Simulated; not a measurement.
```xyz
13

C     1.4201   -1.2982   -1.0973
C    -3.1230   -0.4317    0.3714
S    -1.4876    0.1340   -0.2726
Si   -0.3181   -1.8197   -0.6842
H     1.4515   -0.6230   -1.9584
H     1.9261   -0.8258   -0.2491
H     1.9908   -2.1986   -1.3608
H    -1.1478   -2.3294   -1.7932
H    -0.5134   -2.5699    0.5733
H    -0.9113    0.5025    0.8938
H    -2.9974   -1.1858    1.1489
H    -3.6409    0.4501    0.7526
H    -3.6673   -0.8367   -0.4838
```

Geometry: B3LYP/6-31G*.

The calculation used isolated molecule in a Gaussian basis; Kohn-Sham density functional theory, functional PBE0.

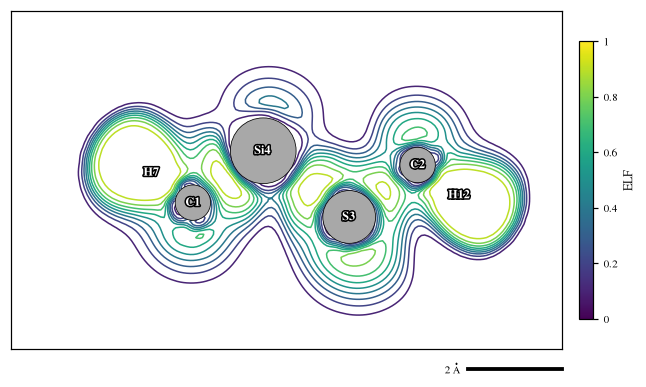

C2H9SSi (charge +1). Electron localisation function on the plane of atoms Si4, C1 and H7. Grey discs cover the atomic cores.

### Read the bonding off the picture.

The section cuts through C, S, Si and H sites.
C–S (1.85 Å): the ELF peaks at about 0.90 between the atoms (a covalent bond).
C–Si (1.86 Å): the ELF peaks at about 0.95 between the atoms, as expected for a covalent bond.
Si–S (2.31 Å): the ELF peaks at about 0.95 between the atoms, as expected for localised, covalent bonding.
C–H (1.10 Å): the ELF climbs to about 1 towards the hydrogen, as it does in any bond to H; an ordinary covalent bond to hydrogen.

The run behind this (13 atoms in its input) needed 18 s of wall time on one thread of Arm Neoverse V1. Launch command: `dft run input.yaml --threads 1 --pin off --max-ram 2610MiB --events-out events.jsonl --progress --plain --runs-dir runs`. The host was shared, so the time is rough. The program was a development build.
